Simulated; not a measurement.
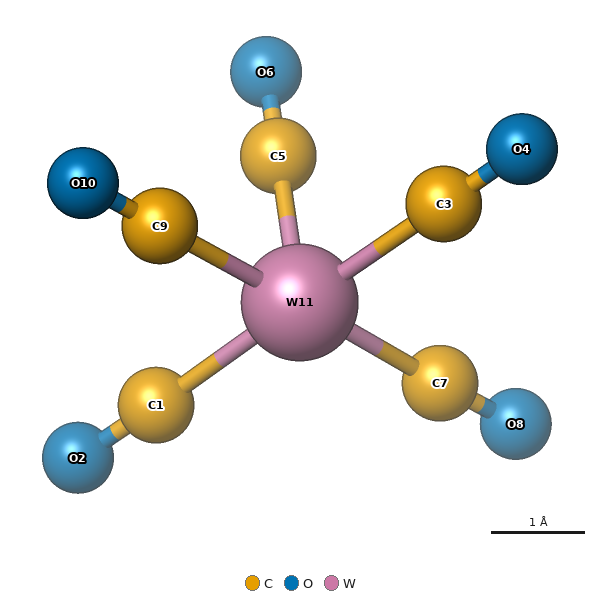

*The input geometry (ball-and-stick view, seen at a tilt; atoms are numbered from 1 in the order of the input). Sticks mark near contacts.*

**C₅O₅W (charge +2): single-point calculation**

- system: C₅O₅W, charge +2
- method: RKS PBE-D4/def2-TZVPP

The geometry comes from this level: PBE0-D4/def2-TZVP.

## Input file
```yaml
crystal:
  periodic: [false, false, false]
  atoms:
    - { symbol: C, position_ang: [-0.92544466, -0.79791445, 1.78330805] }
    - { symbol: O, position_ang: [-1.48374606, -1.03933622, 2.72971121] }
    - { symbol: C, position_ang: [1.16178484, 0.16447366, -1.72357885] }
    - { symbol: O, position_ang: [1.69461864, 0.43508152, -2.67819334] }
    - { symbol: C, position_ang: [-0.64025078, 1.53406749, -0.13401818] }
    - { symbol: O, position_ang: [-1.06771793, 2.57847793, -0.22649826] }
    - { symbol: C, position_ang: [-1.2558963, -1.20441707, -1.28151821] }
    - { symbol: O, position_ang: [-1.99317829, -1.66599156, -1.99498042] }
    - { symbol: C, position_ang: [1.49217536, 0.57089036, 1.34097447] }
    - { symbol: O, position_ang: [2.20543925, 1.06344972, 2.06004872] }
    - { symbol: W, position_ang: [0.11904594, -0.2935914, 0.02661481] }
total_charge: 2
basis:
  gaussian: { orbitals: def2-TZVPP }
hamiltonian:
  xc: pbe
  dispersion: d4
```

Command:
```bash
dft run input.yaml --threads 8 --pin off --max-ram 22528MiB --backend cpu --events-out ev --progress --plain --runs-dir out
```

## Log
```
Engine: dft, x86_64-unknown-linux-gnu
Functional definition: PBE
  parameter kappa = 0.804
  parameter beta = 0.06672455060314922
  exchange = pbe_x(kappa = kappa, mu = beta*pi^2/3)
  correlation = pbe_c(beta = beta)
1990 factors; their error is unknown
mean field evaluation 1: about -17195.5397 eV, gradient 1.2e2 eV
mean field evaluation 2: about -16881.3707 eV, gradient 4.0e2 eV
mean field evaluation 4: about -17200.7278 eV, gradient 8.4e1 eV
mean field evaluation 8: about -17216.2999 eV, gradient 1.4e1 eV
mean field evaluation 16: about -17217.0140 eV, gradient 4.3e0 eV
mean field evaluation 32: about -17216.9839 eV, gradient 4.5e0 eV
mean field -17217.05864445 eV, -632.7152350421 hartree, gradient 2.1e-5 eV, S^2 0.000000; 6 other end points of the search recorded, 0 dependent functions left out
reference -17217.05868301 eV, -632.7152364591 hartree; 41, 41 occupied and 325, 325 virtual orbitals, 1990 factors
Total energy: -17217.42236755 eV, -632.7286016193 hartree
```

## Summary

| quantity | value |
| --- | --- |
| outcome | converged |
| total energy | −17217.4224 eV |
| mean-field energy | −17217.0587 eV |
| SCF solution under orbital rotations | stable |
| hardware | 8 threads of Intel Xeon @ 2.50GHz (Skylake/Cascade Lake), 189 GiB of memory available, shared host |
| wall time | 15 s (CPU time 93 s) |
| peak memory | 0.78 GiB |
